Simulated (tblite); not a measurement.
# Run report: C$_{5}$H$_{8}$N$_{2}$Si, molecular dynamics

System: C$_{5}$H$_{8}$N$_{2}$Si, SMILES [SiH3]Nc1cccnc1.
Method: GFN2-xTB Langevin dynamics, gas phase (tblite 0.8.0).

It belongs to a series of runs on one base structure; here: H on C replaced by NHSiH3.

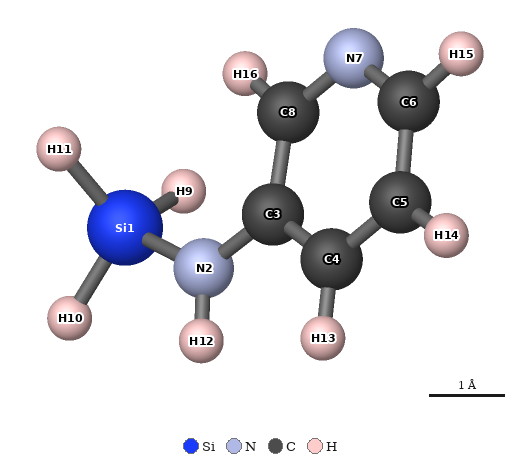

Figure 1. The starting structure (ball-and-stick view, seen at a tilt; atoms are numbered from 1 in the order of the input). Bond lengths as drawn: C–C 1.38 to 1.40 Å, C–H 1.08 Å, C–N 1.32 to 1.37 Å, H–N 1.01 Å, H–Si 1.46 Å and N–Si 1.73 Å.

## Input file
```
{"job": {"kind": "md", "xc": "GFN2-xTB", "basis": "xTB", "temperature": 300, "steps": 2000, "every": 50}, "charge": 0, "multiplicity": 1}
Si     2.749647    -0.167684    -0.359782
N      1.258646     0.715563    -0.315310
C     -0.003594     0.247496    -0.046838
C     -1.111140     1.099148    -0.065766
C     -2.364153     0.587706     0.213282
C     -2.480047    -0.763189     0.504080
N     -1.440566    -1.581624     0.524790
C     -0.246898    -1.095951     0.259117
H      2.692361    -1.198540    -1.397465
H      3.722882     0.872653    -0.683051
H      3.019662    -0.771723     0.945798
H      1.272433     1.704961    -0.514589
H     -0.978361     2.148086    -0.298640
H     -3.233117     1.227787     0.204941
H     -3.436884    -1.212792     0.729837
H      0.571532    -1.802952     0.288186
```

The first line tells a small driver script what to run in tblite; the rest is the geometry in Å.

Command:
```bash
OMP_NUM_THREADS=1 python <driver script> task.json out
```

## Log
```
t/fs     T/K      E/eV
    0.0   244.0   -608.94485
   25.0   225.6   -608.65221
   50.0   217.8   -608.45373
   75.0   278.1   -608.39228
  100.0   231.9   -608.24968
  125.0   283.6   -608.37018
  150.0   276.0   -608.21871
  175.0   395.8   -608.37520
  200.0   283.2   -608.01079
  225.0   387.8   -608.20138
  250.0   461.0   -608.37487
  275.0   445.2   -608.18721
  300.0   424.7   -608.11383
  325.0   349.3   -608.04700
  350.0   367.6   -608.16578
  375.0   367.9   -608.03018
  400.0   396.8   -608.24793
  425.0   320.9   -608.19948
  450.0   367.8   -608.24041
  475.0   324.1   -608.11749
  500.0   333.4   -608.44936
  525.0   246.4   -608.30154
  550.0   355.9   -608.38609
  575.0   377.4   -608.37759
  600.0   280.7   -608.21928
  625.0   363.8   -608.30065
  650.0   489.3   -608.47599
  675.0   309.0   -608.10510
  700.0   296.8   -608.19586
  725.0   473.4   -608.38051
  750.0   442.9   -608.34953
  775.0   410.3   -608.27373
  800.0   301.4   -608.10521
  825.0   379.3   -608.28860
  850.0   390.7   -608.33307
  875.0   397.2   -607.98915
  900.0   456.3   -608.09481
  925.0   582.4   -608.17105
  950.0   439.5   -607.95149
  975.0   447.2   -607.94304
 1000.0   393.7   -607.85282
```

## Trajectory as extended XYZ (Å, eV, eV/Å), 13 of the 41 frames kept, from step=0 to step=40
```
16
Properties=species:S:1:pos:R:3:forces:R:3 step=0 time_fs=0.0 energy=-608.94485 temperature=244.0
Si    2.7496   -0.1677   -0.3598    0.0031   0.0062  -0.0016
N     1.2586    0.7156   -0.3153    0.0000   0.0028  -0.0002
C    -0.0036    0.2475   -0.0468    0.0049   0.0005   0.0008
C    -1.1111    1.0991   -0.0658    0.0038  -0.0010  -0.0012
C    -2.3642    0.5877    0.2133   -0.0006   0.0020  -0.0005
C    -2.4800   -0.7632    0.5041   -0.0031   0.0041   0.0023
N    -1.4406   -1.5816    0.5248    0.0031  -0.0065  -0.0021
C    -0.2469   -1.0960    0.2591   -0.0009   0.0037   0.0008
H     2.6924   -1.1985   -1.3975   -0.0005  -0.0059  -0.0060
H     3.7229    0.8727   -0.6831    0.0043   0.0014  -0.0039
H     3.0197   -0.7717    0.9458   -0.0028   0.0015   0.0086
H     1.2724    1.7050   -0.5146    0.0061  -0.0039  -0.0002
H    -0.9784    2.1481   -0.2986   -0.0052   0.0001   0.0042
H    -3.2331    1.2278    0.2049   -0.0066  -0.0001  -0.0006
H    -3.4369   -1.2128    0.7298   -0.0023  -0.0019   0.0001
H     0.5715   -1.8030    0.2882   -0.0032  -0.0030  -0.0005
16
Properties=species:S:1:pos:R:3:forces:R:3 step=3 time_fs=75.0 energy=-608.39228 temperature=278.1
Si    2.8241    0.0434   -0.2225    0.2852  -2.2477   0.4695
N     1.2561    0.6882   -0.3755   -0.9310  -0.5579  -0.1027
C    -0.0174    0.1569   -0.1736   -0.7731   0.4551   0.5973
C    -1.0946    1.0866   -0.0415   -0.3171  -3.1143   0.3417
C    -2.3377    0.5302    0.3139    0.4727   1.4911  -0.0225
C    -2.5158   -0.8188    0.5935    0.4267   0.1128  -1.1013
N    -1.5456   -1.7021    0.4159    2.0975   0.9941  -0.7444
C    -0.3259   -1.2168    0.0335   -0.4651   0.2946   0.3336
H     3.2657   -0.8743   -1.2638   -0.1145   0.0163  -0.6113
H     3.7426    1.1110   -0.1960    0.5502   1.0105   0.1527
H     2.9319   -0.9455    0.8913   -0.2106   0.6267   0.0543
H     1.2435    1.6586   -0.6262   -0.2916   0.3433  -0.0550
H    -0.9552    2.1044   -0.2600    0.0172   0.9651  -0.0745
H    -3.1480    1.2512    0.4242   -0.0491  -0.3933  -0.0267
H    -3.5112   -1.2215    0.6929    0.0122  -0.0437   0.5211
H     0.5117   -1.9081   -0.1394   -0.7097   0.0473   0.2681
16
Properties=species:S:1:pos:R:3:forces:R:3 step=7 time_fs=175.0 energy=-608.37520 temperature=395.8
Si    2.6928    0.1058   -0.2584    1.8059   0.9747  -0.6112
N     1.1946    0.8521   -0.4556   -3.0088   0.2794   0.0889
C    -0.0483    0.2277   -0.1139    1.6306   1.1351   0.2129
C    -1.1088    1.0303    0.3227    0.3586  -1.9227  -0.4247
C    -2.2406    0.3500    0.6602   -1.8546  -0.1040  -0.2150
C    -2.4077   -1.0245    0.4738    0.9843   0.5735   0.0661
N    -1.3976   -1.7654    0.0866    0.9644   0.1752   0.1115
C    -0.2238   -1.1471   -0.0966   -0.9880  -0.2593  -0.6901
H     2.6435   -0.9675   -1.2490    0.3593  -0.1590   0.2391
H     3.6191    1.2891   -0.6346   -0.5294  -0.9172   0.0618
H     3.0043   -0.0903    1.1425    0.0005  -0.4805   0.2506
H     1.0732    1.8619   -0.5922    0.1789  -0.7393   0.2280
H    -1.0241    2.0662    0.2959   -0.0188   1.4675   0.1830
H    -3.1540    0.8604    0.8985   -0.1303   0.5101   0.3697
H    -3.3312   -1.5309    0.6268   -0.4825  -0.1011   0.1447
H     0.5183   -1.7910   -0.4931    0.7299  -0.4325  -0.0155
16
Properties=species:S:1:pos:R:3:forces:R:3 step=10 time_fs=250.0 energy=-608.37487 temperature=461.0
Si    2.7814    0.1758   -0.5255   -1.8704   0.7391   0.1971
N     1.1676    0.8067   -0.0033    0.5187   0.3487  -0.5976
C    -0.1022    0.2830    0.0002    0.5970  -0.2160   0.4613
C    -1.3004    0.9725    0.3101    1.0714   1.3530   0.2205
C    -2.4265    0.2962    0.6210   -0.1703  -1.8503  -0.0307
C    -2.3373   -1.1258    0.4831   -1.1280   2.0953   0.6098
N    -1.2984   -1.7723    0.0955    1.7839  -0.2411  -0.2941
C    -0.1565   -1.0836   -0.0870   -1.4988  -1.3742  -0.6739
H     2.7329   -0.2243   -1.9352    0.0067  -0.0047   0.1214
H     3.5273    1.3758   -0.2555    0.3612   0.3896  -0.0756
H     3.2449   -0.8563    0.3607    0.0256  -0.4670   0.2351
H     1.0639    1.7799    0.1957    0.5892   0.6875   0.0066
H    -1.3891    2.0582    0.4387    0.7462  -0.2356  -0.2725
H    -3.2844    0.8369    1.0094    0.0069  -0.4485  -0.2947
H    -3.1732   -1.6944    0.7649   -1.0239  -0.8071   0.1456
H     0.6940   -1.6579   -0.4327   -0.0155   0.0314   0.2415
16
Properties=species:S:1:pos:R:3:forces:R:3 step=13 time_fs=325.0 energy=-608.04700 temperature=349.3
Si    2.7468    0.3521   -0.6171   -0.0121   0.6352   0.1593
N     1.1607    0.7511    0.0038    1.4003   0.3262  -0.1497
C    -0.0515    0.1734    0.1760   -0.9499   1.6113   0.2499
C    -1.1893    0.9737    0.5588   -0.0231  -2.0792   0.2388
C    -2.3950    0.2360    0.6093    2.9391  -0.6791  -1.0192
C    -2.4372   -1.1079    0.2000    2.6384   0.8131   0.7947
N    -1.3247   -1.8378    0.0500   -0.4787   0.4861  -0.5434
C    -0.1828   -1.1879    0.0412    1.4912  -1.6589  -0.8534
H     2.9341    0.8425   -2.0190   -0.1072   0.1674   0.5723
H     3.6337    0.8955    0.4739   -0.3094  -0.0686  -0.6601
H     3.0134   -1.0356   -0.7427    0.0359  -0.9638   0.0815
H     1.2093    1.6883    0.3508   -0.3336   0.6142   0.1641
H    -1.0788    1.9971    0.9586   -0.1362  -0.7541  -0.4987
H    -3.2095    0.5588    1.1139   -2.4240   1.4818   0.8599
H    -3.3089   -1.6548    0.1750   -1.7292  -0.8704  -0.0044
H     0.8020   -1.7896   -0.1855   -2.0016   0.9388   0.6083
16
Properties=species:S:1:pos:R:3:forces:R:3 step=17 time_fs=425.0 energy=-608.19948 temperature=320.9
Si    2.6910    0.4333   -0.7568   -0.8902   0.7415   1.1433
N     1.2170    0.8389    0.2437    1.0424  -1.4895  -1.3129
C     0.0079    0.1984    0.3251   -0.5669  -1.5164  -0.1408
C    -1.2234    0.7798    0.7078    0.5566   0.9871   0.0017
C    -2.4456    0.1329    0.6609    0.0794  -1.4866  -0.6272
C    -2.4043   -1.2125    0.2609    0.7219   0.8295  -0.6326
N    -1.2677   -1.7628   -0.1682   -1.5515  -1.0145   1.1089
C    -0.1277   -1.1823   -0.0247    1.8596  -0.2150  -0.7899
H     3.1440    1.7054   -1.4289   -0.3431  -0.6096   0.3082
H     3.6845   -0.0076    0.2330    0.0144   0.1245  -0.0303
H     2.4405   -0.6836   -1.6336   -0.2108  -0.0356  -0.2922
H     1.2247    1.7453    0.6108   -0.1240   1.4065   0.5781
H    -1.2210    1.8169    1.0464    0.1201  -0.0457  -0.2045
H    -3.4264    0.5897    0.7561    0.4919   0.1907   0.5357
H    -3.2369   -1.8786    0.1904   -0.5477   0.0781  -0.0535
H     0.6822   -1.9715   -0.2993   -0.6520   2.0551   0.4081
16
Properties=species:S:1:pos:R:3:forces:R:3 step=20 time_fs=500.0 energy=-608.44936 temperature=333.4
Si    2.5965    0.3856   -0.7621   -1.0525   2.0323   0.6039
N     1.1921    0.9773    0.2017    0.0534   0.0559  -0.5231
C    -0.0180    0.2642    0.2437    0.6545   0.9196  -0.4326
C    -1.2384    0.8454    0.5763   -0.8617  -0.5345   0.7929
C    -2.3821    0.0358    0.7231    0.1212  -0.0460  -0.2321
C    -2.3154   -1.3055    0.3861    1.4412  -0.1217  -0.0989
N    -1.1523   -1.8401   -0.0218   -0.6958   0.3696  -0.0181
C    -0.0885   -1.0850   -0.1171    0.5014  -0.9367  -0.0526
H     3.7021    1.0110   -0.0233   -0.0423   0.0814  -0.2919
H     2.6367   -0.9988   -0.5470    0.2891  -1.2444   0.0095
H     2.3685    0.7963   -2.1768    0.2424  -0.1658   0.4081
H     1.1417    2.0015    0.4329   -0.1786  -1.5537  -0.2970
H    -1.3393    1.8804    0.8750    0.2606   0.0516  -0.1350
H    -3.3219    0.4360    1.0867    0.1843   0.1692  -0.1410
H    -3.0574   -2.0754    0.4401   -0.6859   0.2944   0.1993
H     0.7615   -1.6875   -0.4645   -0.2313   0.6287   0.2087
16
Properties=species:S:1:pos:R:3:forces:R:3 step=23 time_fs=575.0 energy=-608.37759 temperature=377.4
Si    2.7172    0.5221   -0.5608   -0.5070   2.0177   1.5029
N     1.0900    0.9501   -0.0578    0.0405   0.3773  -0.0424
C    -0.0128    0.1590    0.1227   -0.3216  -0.6815  -0.0791
C    -1.2018    0.8029    0.4227   -1.5237  -0.6817   0.1067
C    -2.3962    0.0799    0.6195    1.6993  -0.3723  -0.4296
C    -2.3528   -1.2976    0.4118   -1.8316  -0.2587  -0.0239
N    -1.2452   -1.9179    0.0523    0.0220  -0.3346   0.2929
C    -0.1177   -1.2573   -0.0124    0.8871   0.8157  -0.4335
H     3.3393    0.2719    0.7784    0.2063  -0.0359  -0.7292
H     2.3997   -0.5064   -1.4337    0.1185  -1.5364  -1.1343
H     3.1334    1.7586   -1.3103    0.0708  -0.5780   0.4445
H     0.8157    1.9267    0.1091    0.5008  -0.5927  -0.1495
H    -1.2429    1.8753    0.4059    0.0237   0.3404   0.2725
H    -3.2629    0.6070    0.8996   -0.8712   0.2977   0.1586
H    -3.3358   -1.9334    0.4487    1.9340   1.0851   0.0141
H     0.7747   -1.8271   -0.3053   -0.4480   0.1377   0.2292
16
Properties=species:S:1:pos:R:3:forces:R:3 step=27 time_fs=675.0 energy=-608.10510 temperature=309.0
Si    2.7305    0.3336   -0.2895    0.1459  -1.8752  -1.2481
N     1.1161    0.9297   -0.0709    0.1235   0.0165  -0.1030
C    -0.0653    0.2374   -0.0689   -1.6828  -0.0928  -0.0784
C    -1.3516    0.8761   -0.1463    2.3041   0.0036   0.6629
C    -2.4433    0.1999    0.3207   -0.1640  -1.1486   0.0948
C    -2.3080   -1.1864    0.5662   -0.6396  -0.6484  -1.0451
N    -1.1995   -1.8574    0.2612   -0.0166   0.4322   0.4234
C    -0.1109   -1.1498    0.0201    0.6117   0.2823   0.0072
H     3.0688   -0.9978    0.3311   -0.1984   0.7236   0.3068
H     2.9378   -0.2565   -1.7582   -0.2645   1.0411   1.0188
H     3.5415    1.4049    0.2280    0.1764   0.2505  -0.0439
H     0.9918    1.8909    0.2105    0.0331   0.1182  -0.2086
H    -1.2441    1.8996   -0.4637   -0.8131   0.3591   0.1866
H    -3.3947    0.6633    0.4921   -0.2119   0.1938  -0.2121
H    -3.1926   -1.8738    0.7354    1.0366   1.1434   0.1664
H     0.8777   -1.5778   -0.1086   -0.4403  -0.7993   0.0724
16
Properties=species:S:1:pos:R:3:forces:R:3 step=30 time_fs=750.0 energy=-608.34953 temperature=442.9
Si    2.6918    0.1763   -0.3634   -1.7327  -0.5316  -0.8341
N     1.0961    0.9415   -0.2228    1.1322   0.4545   0.2070
C    -0.0805    0.2825    0.0078    1.2796   0.2614   0.7058
C    -1.2675    0.9791    0.0530   -1.7265  -1.8636   0.6328
C    -2.4282    0.2246    0.2533   -0.3931   0.0432  -0.8602
C    -2.2998   -1.1514    0.3384   -1.5903   0.2612  -0.5610
N    -1.1624   -1.7689    0.3876    0.6624  -1.5326   0.4266
C    -0.0605   -1.0881    0.3170    0.5715   0.5455  -0.7631
H     3.1033   -0.7702    0.6801    0.1922   0.5315   0.2630
H     2.2829   -0.7673   -1.4399    0.4853   0.1194  -0.0552
H     3.4683    1.2748   -0.8735    0.3760   0.1963   0.1734
H     0.9953    1.9596   -0.2248    0.1083  -0.5407  -0.0072
H    -1.4204    2.0033   -0.0005    0.4246   1.6737  -0.3593
H    -3.4406    0.6376    0.1213    0.7043   0.0360   0.4195
H    -3.1605   -1.8066    0.2107   -0.0171   0.1630   0.4560
H     0.8861   -1.6344    0.3276   -0.4767   0.1830   0.1561
16
Properties=species:S:1:pos:R:3:forces:R:3 step=33 time_fs=825.0 energy=-608.28860 temperature=379.3
Si    2.5505    0.2843   -0.6248   -1.1778   0.5661  -1.0494
N     1.1002    1.0296    0.0103    1.5754   0.5575  -0.3761
C    -0.0143    0.2718    0.1026   -0.5428   0.9744   0.1414
C    -1.2467    0.8628   -0.0737   -1.3620   0.6510   1.5594
C    -2.3797    0.0701    0.1218   -1.0724   1.0595   0.2562
C    -2.2821   -1.2598    0.4432    1.6363   0.1084  -0.2369
N    -1.0551   -1.8038    0.5824   -1.8177  -0.9180   0.3809
C    -0.0065   -1.0700    0.4670    1.0247  -0.0852  -0.9997
H     3.3113   -0.0689    0.4932    0.9922  -0.5841   1.1058
H     2.0435   -0.8499   -1.4438    0.4874   0.3957   0.0859
H     3.0935    1.4521   -1.3109    0.2829  -0.1403  -0.2378
H     1.0298    2.0591   -0.0699   -0.4758  -1.1097   0.1075
H    -1.3396    1.9626    0.0734    0.0597  -0.7982  -0.9317
H    -3.3715    0.5529    0.1586    0.5340  -0.2632  -0.2879
H    -3.1261   -1.8827    0.6221   -0.2846  -0.3407   0.0346
H     0.9388   -1.5902    0.5071    0.1406  -0.0734   0.4478
16
Properties=species:S:1:pos:R:3:forces:R:3 step=37 time_fs=925.0 energy=-608.17105 temperature=582.4
Si    2.6764    0.5415   -0.4482    1.2026  -2.1415   0.9334
N     1.0482    0.9388   -0.2601   -0.4030  -0.6777   0.8812
C    -0.0453    0.1601    0.0241    0.1593  -0.5067   1.4121
C    -1.2899    0.6951   -0.2257   -1.3286   0.5525  -1.2900
C    -2.4907   -0.0229   -0.0856    0.2959   0.1009   0.1122
C    -2.2995   -1.3043    0.4169   -0.3702  -1.1952  -0.2593
N    -1.0940   -1.8165    0.7480   -1.5019  -0.0424   0.7852
C    -0.0221   -1.0939    0.7239    1.3641   1.0150  -1.0231
H     3.0909   -0.2644    0.7983   -0.1218   0.9100  -0.7875
H     2.7451   -0.4113   -1.5309    0.1318  -0.6032  -0.4385
H     3.3951    1.6346   -1.0085    0.3236   0.8901   0.1844
H     0.7967    1.6983   -0.8169   -0.6692   1.5209  -0.7909
H    -1.3299    1.6664   -0.7508    0.0013  -0.3738   0.4274
H    -3.4793    0.4376   -0.3880    1.3219  -0.7725   0.5852
H    -3.1259   -2.0663    0.5055    0.8299   0.9904  -0.1015
H     0.9445   -1.5056    1.1356   -1.2358   0.3332  -0.6304
16
Properties=species:S:1:pos:R:3:forces:R:3 step=40 time_fs=1000.0 energy=-607.85282 temperature=393.7
Si    2.5639    0.4796   -0.1797    2.1049   0.8229   0.2462
N     1.0062    0.9886   -0.5528   -0.6581  -0.3215   0.2716
C    -0.0973    0.3377   -0.1834   -1.4280  -2.8328   1.3220
C    -1.4003    0.6287   -0.5529   -1.2231   1.3327  -0.4700
C    -2.4178   -0.2519   -0.1612   -1.6847  -0.0698  -0.4406
C    -2.1134   -1.4567    0.4647    1.1419   0.3168   0.3144
N    -0.8859   -1.7507    0.9738   -1.2078   2.1480  -1.9322
C     0.0104   -0.8372    0.6160    1.1685  -0.5645   2.5021
H     2.8540    1.0568    1.1395    0.0899  -0.0938   0.1450
H     2.6108   -0.9545   -0.0912    0.2291  -0.3468  -0.3340
H     3.4504    1.2330   -1.1254   -0.4168  -0.4880   0.2008
H     0.6632    1.6778   -1.1301    0.2261   2.1655  -1.6055
H    -1.6445    1.6312   -1.0716    0.3335  -1.6351   0.7205
H    -3.5701   -0.0740   -0.3537    2.4948  -0.0556   0.1383
H    -2.8607   -2.1774    0.6467   -0.7333  -0.5868   0.2247
H     0.8837   -0.9450    1.3287   -0.4371   0.2087  -1.3031
```

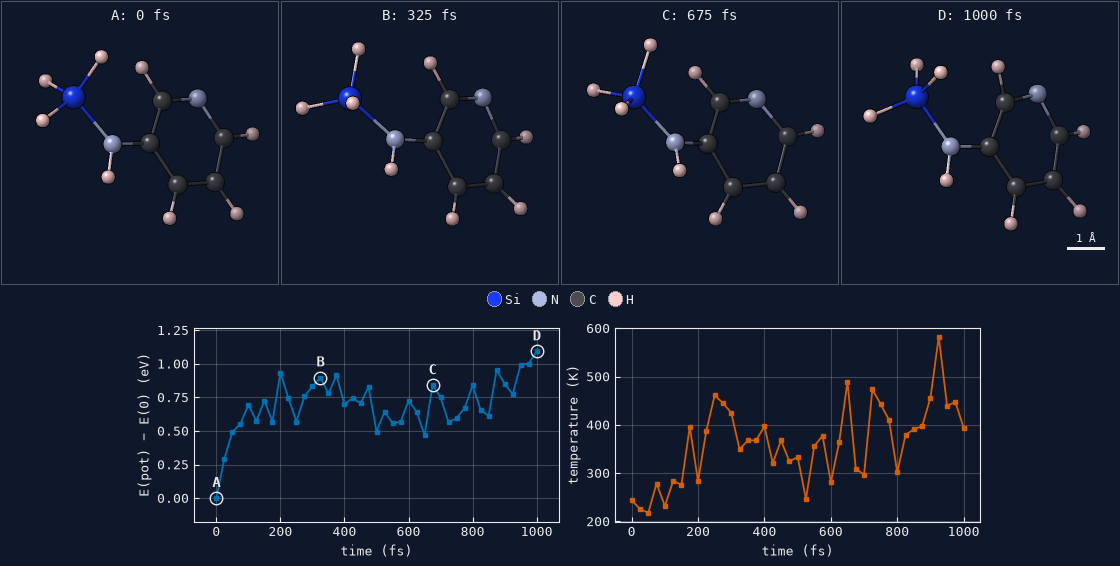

Figure 2. Frames of the molecular dynamics (ball-and-stick, seen at a tilt) above the curves, on which the letters mark them. The trajectory kept here has 41 frames over 1000 fs. The temperature starts at 244 K, ranges from 218 to 582 K and averages 389 K over the second half. The potential energy ends 1.092 eV above its first value. After an unweighted best fit of the last frame on the first, the root-mean-square displacement is 1.16 Å, and H10 has moved furthest (2.84 Å).

## Results in brief

| quantity | value |
| --- | --- |
| outcome | finished |
| mean temperature over the second half | 389 K |
| trajectory | 41 frames kept, 1000 fs |
| hardware | 1 CPU thread, shared host |
| wall time | 43 s |
| peak memory | 0.19 GiB |
